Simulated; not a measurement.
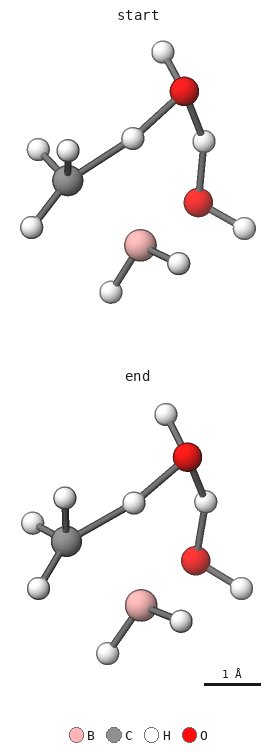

The structure of CH9BO2 before (top) and after (bottom) a constrained relaxation, at one scale.

The picture is a ball-and-stick view, seen at a tilt.

The reaction that was planned forms B1–O6, H5–O8, C2–H7 and breaks B1–C2, H5–O6, H7–O8 (atoms numbered from 1 in input order).

Theory: RKS PBE0-D4/def2-SVP.

Input
```yaml
crystal:
  periodic: [false, false, false]
  atoms:
    - {symbol: B, position_ang: [-0.791800, -0.783200, 0.278900]}
    - {symbol: C, position_ang: [0.371500, 0.284500, 1.249600]}
    - {symbol: H, position_ang: [-0.298800, -1.834300, 0.077400]}
    - {symbol: H, position_ang: [-1.834600, -0.761600, 0.821600]}
    - {symbol: H, position_ang: [0.062800, 0.261100, -1.530400]}
    - {symbol: O, position_ang: [-1.138700, -0.084800, -1.286100]}
    - {symbol: H, position_ang: [0.835800, 0.311400, -0.070400]}
    - {symbol: O, position_ang: [1.265900, 0.575900, -1.242100]}
    - {symbol: H, position_ang: [0.131800, 1.346100, 1.277400]}
    - {symbol: H, position_ang: [1.446400, 0.114700, 1.382800]}
    - {symbol: H, position_ang: [-0.028500, -0.118600, 2.180700]}
    - {symbol: H, position_ang: [-1.340200, -0.842300, -1.832900]}
    - {symbol: H, position_ang: [1.318400, 1.531200, -1.306500]}
basis:
  gaussian: {orbitals: def2-SVP}
hamiltonian: {xc: pbe0, dispersion: d4}
relax: {f_tol: 0.08, max_steps: 120, escape_saddle: false, constraints: [{distance: [0, 5]}, {distance: [4, 7]}, {distance: [1, 6]}, {distance: [0, 1]}, {distance: [4, 5]}, {distance: [6, 7]}]}
```

Summarise the run.

The largest move after the best rigid fit is that of H10, 0.35 Å. Largest moves by element: H 0.35 Å, O 0.16 Å, C 0.07 Å, B 0.02 Å. Among the contacts that change: B1–H3 1.178 → 1.213 Å, C2–H10 1.096 → 1.107 Å, C2–H11 1.091 → 1.101 Å, O6–H12 0.956 → 0.965 Å. Bond angles that change, for instance: H7–C2–H11 159.1° → 140.9°, H7–C2–H9 94.5° → 109.5°, H7–C2–H10 78.0° → 70.9°. The optimiser took 8 steps.

The PBE0-D4/def2-SVP run behind this (13 atoms in its input) took 8 s on 4 threads (processor not recorded). The program was a development build.
